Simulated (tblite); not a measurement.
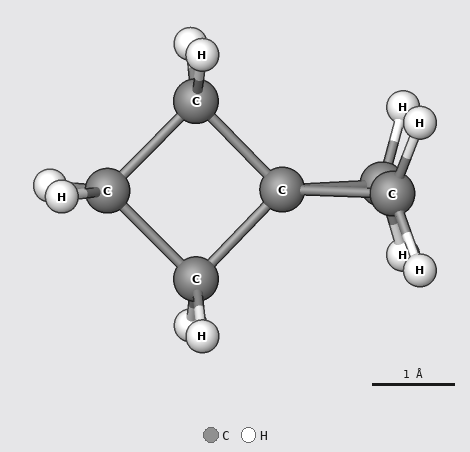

Fig. 1: The structure as given in the input (ball-and-stick view, seen on its broad side). Bond lengths as drawn: C–C 1.49 to 1.54 Å and C–H 1.08 to 1.09 Å.

## Molecular dynamics of C6H10

C6H10 (spirohexane), SMILES C1CC2(C1)CC2, computed with GFN2-xTB Langevin dynamics, gas phase (tblite 0.8.0).

## The input
```
{"job": {"dt": 1.5, "steps": 5000, "equilibration": 400, "friction": 0.005, "h_mass": 4.0, "temperature": 400, "xc": "GFN2-xTB", "basis": "xTB", "kind": "md"}, "charge": 0, "multiplicity": 1}
C      1.821934     0.065564     0.045836
C      0.725737     0.878202    -0.667265
C     -0.320165    -0.009096    -0.011181
C      0.748599    -0.822586     0.701364
C     -1.641191     0.416777     0.539284
C     -1.577209    -0.523847    -0.631194
H      2.491189    -0.466468    -0.626370
H      2.416413     0.641406     0.751485
H      0.675136     1.926490    -0.375386
H      0.749795     0.818067    -1.754720
H      0.711127    -0.762411     1.788421
H      0.786725    -1.871428     0.409477
H     -1.949700     0.020281     1.495420
H     -1.966814     1.431130     0.361486
H     -1.842221    -1.558221    -0.468705
H     -1.859751    -0.148084    -1.603597
```

The first line tells a small driver script what to run in tblite; the rest is the geometry in Å.

Machine: 1 CPU thread, shared host.

Command:
```bash
OMP_NUM_THREADS=1 python <driver script> task.json out
```

## Output
```
t/fs     T/K   E - E0/eV
     0.0    432.0    -0.0000
   337.5    313.4     0.5208
   675.0    347.8     0.6630
  1012.5    461.2     0.8491
  1350.0    326.3     0.9888
  1687.5    343.8     0.6898
  2025.0    252.0     0.5388
  2362.5    434.5     0.5995
  2700.0    522.1     0.6507
  3037.5    417.7     1.0071
  3375.0    323.4     0.6961
  3712.5    304.0     0.9420
  4050.0    582.6     0.5976
  4387.5    428.4     0.7259
  4725.0    395.7     0.9668
  5062.5    410.0     0.4859
  5400.0    322.2     0.7578
  5737.5    293.3     0.5678
  6075.0    305.9     0.7438
  6412.5    333.3     0.7566
  6750.0    324.6     0.8963
  7087.5    473.2     0.8421
  7425.0    399.0     0.6694
  7762.5    272.2     0.7657
  8100.0    212.1     0.5696
```

## Trajectory as extended XYZ (Å, eV, eV/Å), 14 of the 25 frames kept, from step=0 to step=5400
```
16
Properties=species:S:1:pos:R:3:forces:R:3 step=0 time_fs=0.0 energy=-487.30377 temperature=432.0
C     1.8219    0.0656    0.0458   -0.0020   0.0000  -0.0010
C     0.7257    0.8782   -0.6673   -0.0010   0.0010  -0.0010
C    -0.3202   -0.0091   -0.0112    0.0020   0.0000   0.0010
C     0.7486   -0.8226    0.7014    0.0000  -0.0010   0.0000
C    -1.6412    0.4168    0.5393    0.0020   0.0010   0.0010
C    -1.5772   -0.5238   -0.6312    0.0020   0.0000   0.0000
H     2.4912   -0.4665   -0.6264    0.0010   0.0010   0.0010
H     2.4164    0.6414    0.7515    0.0000  -0.0010  -0.0020
H     0.6751    1.9265   -0.3754   -0.0010   0.0020   0.0010
H     0.7498    0.8181   -1.7547    0.0020  -0.0010  -0.0010
H     0.7111   -0.7624    1.7884   -0.0010   0.0000   0.0010
H     0.7867   -1.8714    0.4095   -0.0010  -0.0010  -0.0010
H    -1.9497    0.0203    1.4954    0.0000   0.0020   0.0010
H    -1.9668    1.4311    0.3615   -0.0020   0.0000   0.0000
H    -1.8422   -1.5582   -0.4687    0.0000   0.0000  -0.0020
H    -1.8598   -0.1481   -1.6036   -0.0010  -0.0010   0.0000
16
Properties=species:S:1:pos:R:3:forces:R:3 step=450 time_fs=675.0 energy=-486.64078 temperature=347.8
C     2.4398   -1.5846    0.1902    1.3590   0.4790  -1.3380
C     1.9719   -0.1557   -0.2266   -0.5400  -1.2370  -1.7720
C     0.5199   -0.5956    0.0781   -0.2770   0.3610  -0.0190
C     1.1026   -1.8105    0.7790   -1.2780  -1.5380   1.7400
C    -0.5641    0.3173    0.5514   -0.5020   1.4430   0.0750
C    -0.6831   -0.3028   -0.8405   -0.4450  -1.4340   1.3750
H     2.6626   -2.2539   -0.6801   -0.0280   0.6910   0.6410
H     3.2652   -1.6122    0.9137   -0.0700  -0.0440  -0.4130
H     2.2765    0.6220    0.4054    0.5680   0.9240   0.9430
H     2.2077    0.1359   -1.2797   -0.2980  -0.2530   0.6940
H     1.2526   -1.7683    1.8868   -0.7660   0.7460  -0.4900
H     0.6431   -2.8034    0.6849   -0.1200   0.1720  -0.6250
H    -1.3278   -0.0174    1.3011    0.9840   0.1510  -0.7590
H    -0.3433    1.4351    0.7010   -0.2820  -1.6840  -0.4670
H    -1.5560   -1.0378   -0.9640    1.5640   0.8450   0.2930
H    -0.4973    0.2105   -1.7649    0.1330   0.3780   0.1220
16
Properties=species:S:1:pos:R:3:forces:R:3 step=900 time_fs=1350.0 energy=-486.31501 temperature=326.3
C     1.7864   -2.1048    1.0969    0.8340   0.1190  -2.0620
C     1.1299   -0.9659    0.2254    2.2320  -2.6600  -1.0870
C    -0.1585   -1.7133    0.3748    1.0810   0.4850   0.7230
C     0.4884   -2.8291    1.1709   -2.4180   0.6380   1.2610
C    -1.3043   -0.8455    0.6585   -1.5530   0.9550   0.7430
C    -1.2621   -1.6959   -0.5709   -0.6410  -0.7660   0.4490
H     2.4911   -2.7335    0.5520    0.6860   0.6050   0.3640
H     2.0633   -1.7073    2.0382    0.9330  -0.1130   0.6830
H     1.2696   -0.0058    0.6227   -0.2500   1.1920   0.4080
H     1.5784   -1.0421   -0.7785   -0.2990   0.4400   0.0550
H     0.2189   -2.6265    2.2039   -0.8910  -1.1210   0.3880
H     0.2341   -3.8389    0.8287    0.7000   0.3070   0.1990
H    -2.0165   -1.1604    1.4280    0.2090   0.5150  -0.2440
H    -1.1503    0.2640    0.4985   -0.3800  -1.4460   0.4990
H    -1.8739   -2.5950   -0.5832    0.0290   0.4310  -0.4340
H    -1.0027   -1.1577   -1.4150   -0.2730   0.4180  -1.9450
16
Properties=species:S:1:pos:R:3:forces:R:3 step=1350 time_fs=2025.0 energy=-486.76499 temperature=252.0
C     0.9165   -2.2890    1.2392   -3.4400   0.4520  -1.2150
C     0.1783   -1.1088    0.4523    1.2120  -1.3730   0.0250
C    -1.1135   -1.5649    1.0757    0.3290   0.3440  -0.6580
C    -0.5096   -2.8639    1.5768    0.1520   0.3920  -0.6370
C    -1.9720   -0.7311    1.8915   -1.7060   1.2130  -0.2720
C    -2.5291   -1.3256    0.5782    1.1460  -0.3510   0.7000
H     1.4788   -2.8830    0.5990    1.0980  -1.1070  -0.8300
H     1.3673   -2.1029    2.1531    1.1560   1.0020   1.1830
H     0.6424   -0.1616    0.6048   -0.2470   0.9200   0.5820
H     0.1468   -1.2238   -0.6425    0.2450  -0.4410   0.2980
H    -0.7488   -3.0741    2.6118    0.2450  -0.1010   0.1870
H    -0.7924   -3.7094    0.9650    0.0000  -0.2770  -0.1210
H    -2.3291   -1.0927    2.8376   -0.1680  -0.1460   0.1550
H    -1.8780    0.3763    1.8731    0.1030  -0.9170   0.0080
H    -3.0997   -2.2471    0.5111   -0.2990   0.4330   0.4520
H    -2.7076   -0.6506   -0.2484    0.1730  -0.0450   0.1440
16
Properties=species:S:1:pos:R:3:forces:R:3 step=1575 time_fs=2362.5 energy=-486.70422 temperature=434.5
C    -0.6162   -2.7128    0.5158    0.7210  -0.7970  -1.6170
C    -0.9611   -1.2745    0.7906    0.0710   0.8570   1.8990
C    -2.1236   -1.8683    1.5938   -2.3100   1.9470   0.0040
C    -1.6127   -3.2779    1.5460    2.1310   1.8270  -0.2770
C    -2.9045   -1.2365    2.7317    0.2740   0.0150  -0.4830
C    -3.5756   -1.4284    1.3580    0.0980  -0.7440   1.0830
H    -0.8802   -2.9584   -0.5007   -0.6380  -0.2600  -0.4880
H     0.4246   -2.9864    0.5188    0.6020  -0.1300   0.7510
H    -0.2416   -0.8129    1.5188   -0.3620  -0.2230  -0.6260
H    -1.1505   -0.5092    0.0047   -0.0340  -0.9680   0.3550
H    -1.1183   -3.6170    2.4324    0.3990   0.1890   0.8570
H    -2.1720   -4.0822    1.2409   -1.7660  -1.4320  -1.0250
H    -3.1170   -1.9342    3.5469   -0.2100   0.3940  -0.3190
H    -2.6384   -0.2081    3.0906   -0.3780  -1.0980  -0.5680
H    -4.3857   -2.1767    1.1899    0.8890   0.4230   0.5410
H    -3.8330   -0.5258    0.8210    0.5130   0.0020  -0.0870
16
Properties=species:S:1:pos:R:3:forces:R:3 step=2025 time_fs=3037.5 energy=-486.29665 temperature=417.7
C    -2.6646   -0.6013   -0.8081    2.0660  -0.2300   1.8590
C    -4.0051   -0.6558   -0.1262   -0.2300  -0.1190   2.7520
C    -3.6855   -2.0506    0.4868   -1.6860   0.5720  -2.0770
C    -2.3146   -1.9587   -0.0397    2.4850   2.9880   1.6670
C    -4.0749   -2.6329    1.7622    0.2680   0.6560   0.5630
C    -4.5680   -3.2976    0.5084   -0.4140   1.9710   0.9930
H    -2.7425   -0.8685   -1.8150   -0.1970   0.0450  -1.6200
H    -1.9504    0.3217   -0.7170   -1.3370  -1.7020   0.1960
H    -4.3121    0.0537    0.6857    0.9130  -0.1800  -0.5080
H    -4.7908   -0.6098   -0.7839   -1.9660  -0.1780  -1.7230
H    -1.5921   -1.7270    0.8395   -0.8000  -0.3160  -1.1330
H    -1.8465   -2.7149   -0.5861    0.2940  -1.2100  -0.9780
H    -3.1911   -2.9514    2.2458    0.5050  -1.1770   0.6840
H    -4.6839   -2.1088    2.4464   -0.9110   0.4850   0.3460
H    -4.1719   -4.2514    0.4503    0.5930  -1.4800  -0.9660
H    -5.6321   -3.1731    0.3046    0.4160  -0.1260  -0.0550
16
Properties=species:S:1:pos:R:3:forces:R:3 step=2475 time_fs=3712.5 energy=-486.36179 temperature=304.0
C    -2.9988   -1.1262   -0.4498    2.4170   0.3580  -3.3360
C    -4.4568   -1.4087   -0.6799   -1.4310   1.8530   0.0640
C    -4.3315   -2.3719    0.4418   -2.9400  -0.7520  -0.5260
C    -3.0237   -1.8917    0.8075    1.7810   2.5330   3.2230
C    -5.5471   -2.7851    1.2222    0.4580  -1.0960  -2.3840
C    -4.8144   -3.7380    0.2504    0.1660  -1.0700   1.0000
H    -2.4093   -1.6655   -1.2503   -0.4210   0.3580   0.5220
H    -2.5362   -0.1337   -0.4273   -0.5920   0.1120   0.0200
H    -5.2141   -0.6188   -0.4491    0.8330  -0.0110   0.0450
H    -4.7745   -1.7630   -1.6342    0.1510  -0.5220  -0.7760
H    -3.0836   -0.9921    1.5727    0.1100  -2.1400  -0.3270
H    -2.1912   -2.5581    1.0401   -0.2850   0.0340   0.1400
H    -5.3241   -3.0566    2.1872   -0.3040  -0.2040   2.1210
H    -6.5564   -2.5548    0.8799    0.5260   0.3780   0.5280
H    -4.1985   -4.5258    0.7083   -0.4810   0.1820  -0.2980
H    -5.2923   -4.0163   -0.6735    0.0120  -0.0120  -0.0170
16
Properties=species:S:1:pos:R:3:forces:R:3 step=2925 time_fs=4387.5 energy=-486.57788 temperature=428.4
C    -3.7574    0.1015   -1.5868   -0.4840   0.4730   0.2430
C    -5.0230   -0.4413   -0.9490   -1.5950  -0.8930  -2.0810
C    -4.2825   -1.6294   -0.4429    2.5800   0.6910  -1.1660
C    -2.9650   -0.7975   -0.7049    0.7460  -2.6020   0.6420
C    -4.6389   -2.6445    0.5575    1.7300  -0.7240  -1.0490
C    -4.4155   -3.0031   -0.9480   -0.0880  -0.8230   0.5840
H    -3.7979   -0.1518   -2.6045    0.4260  -0.3430  -1.3870
H    -3.5182    1.1383   -1.4740   -0.0740   0.7110   0.0090
H    -5.3412    0.0347   -0.0857   -1.0620   1.5600   1.1240
H    -5.8508   -0.6715   -1.7058    0.7000   0.4600   1.2180
H    -2.7136   -0.2640    0.1776    0.4650   0.3630   0.9170
H    -2.0428   -1.3825   -1.0372   -1.2080   0.7810   0.0600
H    -3.7992   -3.0012    1.1861   -0.8950   0.2470  -0.1910
H    -5.5924   -2.5774    0.9933   -0.8500  -0.2520   0.3700
H    -3.4732   -3.5578   -1.1069   -0.7320   0.2960  -0.0870
H    -5.2127   -3.2587   -1.6650    0.3400   0.0560   0.7960
16
Properties=species:S:1:pos:R:3:forces:R:3 step=3375 time_fs=5062.5 energy=-486.81786 temperature=410.0
C    -3.5593   -0.9684   -2.5652   -1.6010   0.2720   0.8860
C    -4.6188   -0.7726   -1.3972    0.9770   1.1430  -0.0150
C    -3.6124   -1.4092   -0.4515   -0.2450  -0.7260  -0.5180
C    -2.6050   -1.6177   -1.5558    0.7370   2.4660  -0.1840
C    -3.3590   -1.2115    1.0108   -0.6620   1.2150   0.8460
C    -4.0054   -2.4535    0.4942    2.3620  -2.4840   0.8070
H    -3.9728   -1.5953   -3.3441    0.2470  -0.1970  -0.1500
H    -3.2234   -0.0213   -2.9812    0.0110  -0.1220  -0.0540
H    -4.7037    0.2798   -1.0916   -0.4600  -0.0880  -0.4720
H    -5.6148   -1.2379   -1.4811    0.6490   0.1330  -0.0400
H    -1.7264   -0.9460   -1.4187   -0.2570  -0.5130   0.0100
H    -2.2529   -2.5642   -1.8335    0.2360  -1.4450   0.0390
H    -2.3724   -1.1897    1.4920   -0.3420  -0.3070  -0.7220
H    -4.0237   -0.5212    1.5659    0.2980  -0.2790  -0.5410
H    -3.2534   -3.3381    0.5131   -1.6690   1.0570   0.0370
H    -5.0218   -2.6849    0.7154   -0.2800  -0.1250   0.0700
16
Properties=species:S:1:pos:R:3:forces:R:3 step=3825 time_fs=5737.5 energy=-486.73600 temperature=293.3
C    -4.8111   -0.7411   -1.5680    1.1450   1.2150   0.3240
C    -5.4266   -0.4818   -0.1505   -0.1360  -1.0460  -1.1970
C    -4.2973   -1.2700    0.4792    0.1430  -0.5050  -0.6670
C    -3.5991   -1.4026   -0.9043   -0.1180   1.2930   1.6020
C    -3.5988   -1.2187    1.8043   -0.7820  -0.8490  -0.2710
C    -4.5016   -2.4169    1.4207    1.7110   2.0720  -0.1630
H    -5.3106   -1.3703   -2.2812   -0.5260  -0.1120   0.0620
H    -4.4357    0.1824   -2.0835   -0.8160  -0.6070   0.2780
H    -5.4702    0.5332    0.1181   -0.1000   1.2780   0.2730
H    -6.4120   -0.9435   -0.0403    0.1330   0.0870   0.1640
H    -2.7252   -0.7521   -0.9268    0.0790   0.1930   0.0080
H    -3.2444   -2.3395   -1.2008    0.0060  -1.6060  -0.4870
H    -2.5523   -1.4872    1.9110   -0.1190   0.4590  -0.3100
H    -3.9592   -0.5221    2.5363   -0.0920   0.0830   0.1850
H    -3.9009   -3.1868    1.0873    0.8600  -2.0040  -0.2010
H    -5.3156   -2.6911    2.0059   -1.3890   0.0480   0.4010
16
Properties=species:S:1:pos:R:3:forces:R:3 step=4050 time_fs=6075.0 energy=-486.55993 temperature=305.9
C    -4.4095   -1.2832   -1.6688   -0.8540   0.1680  -0.9450
C    -5.5263   -1.3342   -0.5559    1.1140   0.2000  -0.5230
C    -4.5903   -2.2338    0.2882    0.7510   0.3100  -0.0990
C    -3.4881   -2.1234   -0.7760   -0.7310  -0.6290  -0.2530
C    -4.3428   -2.4417    1.7942    0.1880   1.0110   0.2900
C    -4.8136   -3.5406    0.9495   -2.2680  -0.0530  -0.4470
H    -4.6861   -1.5900   -2.7300    0.1280  -0.5130   1.4980
H    -3.9937   -0.2960   -1.8817   -0.1090   0.1960   0.5140
H    -5.6227   -0.3116   -0.1507   -0.5070  -0.6780   0.0500
H    -6.4556   -1.7857   -0.9194    0.1290   0.2760   0.4590
H    -2.7000   -1.4654   -0.4498    0.8580  -0.6380  -0.0410
H    -3.2742   -3.1526   -1.1860    0.5340   1.3190   0.4260
H    -3.2750   -2.5235    2.0466   -0.6610   0.3930   0.1930
H    -5.0376   -2.0745    2.6034    1.0290  -0.1120  -1.1340
H    -4.2604   -4.4153    0.7691    0.7440  -0.6620  -0.3570
H    -5.8755   -3.7116    0.9996   -0.3440  -0.5900   0.3680
16
Properties=species:S:1:pos:R:3:forces:R:3 step=4500 time_fs=6750.0 energy=-486.40750 temperature=324.6
C    -4.2799   -1.6776   -1.0544    0.4410  -0.0110  -2.1110
C    -5.6399   -1.3706   -0.3463    2.1120  -0.3650  -1.5100
C    -5.0271   -2.0943    0.7699    0.9600  -2.5350   2.4330
C    -3.5748   -1.8603    0.2670    0.4920   0.1490   0.8310
C    -5.6285   -2.3536    2.1108    0.9050   0.5990   0.4700
C    -5.4571   -3.5566    1.2113   -1.1640   1.8200  -0.9610
H    -4.3370   -2.5955   -1.6420   -0.2850  -0.4750   0.4140
H    -3.7815   -1.0413   -1.8038   -0.4510   0.7360   0.5130
H    -5.6998   -0.3318   -0.1482   -0.5610   0.9290   0.0670
H    -6.4639   -1.8332   -0.8166   -1.0690  -0.0240  -0.3680
H    -2.9787   -0.9262    0.5435   -1.2990  -0.8460   0.1510
H    -2.8173   -2.6745    0.4048   -0.9040   0.3210  -0.3000
H    -4.9920   -2.2516    2.9840    0.1650  -0.2700  -0.0490
H    -6.5364   -1.8046    2.3031   -0.5320  -0.5750  -0.1970
H    -4.6278   -4.2208    1.4163   -0.4260  -0.0060   0.0270
H    -6.4091   -3.9972    0.7602    1.6150   0.5530   0.5890
16
Properties=species:S:1:pos:R:3:forces:R:3 step=4950 time_fs=7425.0 energy=-486.63439 temperature=399.0
C    -2.2156   -2.3492   -1.0429    1.3290   0.8710  -2.0200
C    -3.3274   -1.4051   -0.5781   -0.9800  -0.6400  -0.5990
C    -2.9218   -1.7040    0.8968    0.5990   1.1800  -1.7730
C    -1.8741   -2.6523    0.3495    0.3800  -2.8410   2.5950
C    -2.7178   -0.7163    2.0417   -1.4840  -0.2010  -0.8630
C    -3.6871   -1.8795    2.1175   -1.6970   0.6070   0.8010
H    -2.3418   -3.2098   -1.7186   -0.7170   0.3310   0.3850
H    -1.3953   -1.7806   -1.5259   -0.2850  -0.0160   0.0540
H    -3.1996   -0.4123   -1.0264   -0.0930  -0.0130   0.7200
H    -4.3258   -1.7723   -0.9060    0.3700   0.2630   0.5790
H    -0.8698   -2.5189    0.7297    0.4220   0.4540  -0.2120
H    -2.0463   -3.7742    0.5805   -0.2330   1.4420   0.0130
H    -1.8686   -0.8796    2.5939    2.0210  -0.1910   1.0560
H    -3.0397    0.3438    2.1202   -0.0820  -1.0620  -0.6260
H    -3.4618   -2.7361    2.7614   -0.2150   0.4600  -0.2400
H    -4.7476   -1.5498    2.0897    0.6640  -0.6430   0.1320
16
Properties=species:S:1:pos:R:3:forces:R:3 step=5400 time_fs=8100.0 energy=-486.73415 temperature=212.1
C    -1.5199   -2.4962   -1.9280   -2.0650  -0.5700   0.1350
C    -2.0215   -1.0416   -1.7092   -0.3450  -0.6400   1.3220
C    -1.9226   -1.3781   -0.1878   -0.8830   2.2980   0.8700
C    -1.3025   -2.7117   -0.4305   -0.4020  -0.4500  -0.2440
C    -1.5768   -0.3522    0.9099   -0.5590  -2.0500   0.8790
C    -2.9652   -0.9705    0.8498    0.5560   1.0340  -1.8500
H    -2.3719   -3.1856   -2.1427    0.3490   0.6490  -0.4150
H    -0.7803   -2.7066   -2.6543    0.9770   0.1540  -0.4200
H    -1.3616   -0.2672   -2.0859    0.1370  -0.0140   0.1620
H    -3.0686   -0.7691   -1.9606    0.6680  -0.4640  -0.2900
H    -0.3441   -2.7006   -0.0093    1.8210  -0.1470   0.0660
H    -1.7563   -3.6534   -0.1012   -0.3620   0.4360   0.3280
H    -1.0182   -0.6526    1.8314   -0.1080   0.2470  -1.2140
H    -1.5268    0.6789    0.6674    0.2410   0.4860  -0.2280
H    -3.2995   -1.7001    1.5328   -0.1290  -0.4320   0.6810
H    -3.7320   -0.2736    0.4864    0.1030  -0.5380   0.2170
```

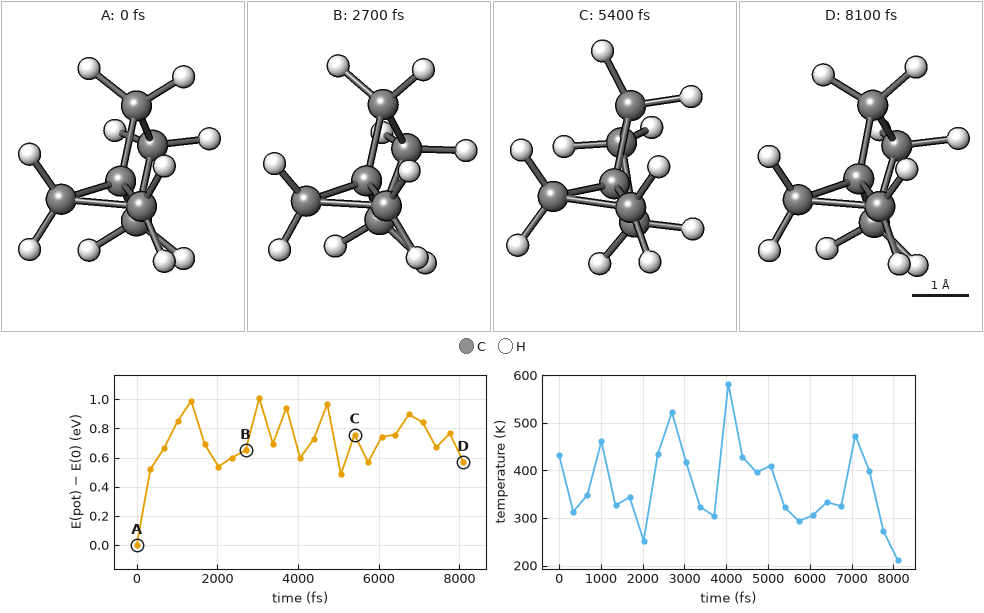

Fig. 2: Frames of the molecular dynamics (ball-and-stick, seen at an oblique angle) above the curves, on which the letters mark them. The trajectory kept here has 25 frames over 8100 fs. The temperature starts at 432 K, ranges from 212 to 583 K and averages 366 K over the second half. The potential energy ends 0.570 eV above its first value. After an unweighted best fit of the last frame on the first, the root-mean-square displacement is 0.19 Å, and H8 has moved furthest (0.38 Å).

## Key numbers

| quantity | value |
| --- | --- |
| outcome | finished |
| mean temperature over the second half | 366 K |
| trajectory | 25 frames kept, 8100 fs |
| wall time | 19 s |
| peak memory | 0.52 GiB |

Hardware used: one thread of Arm Neoverse V2. The machine was shared with other jobs.
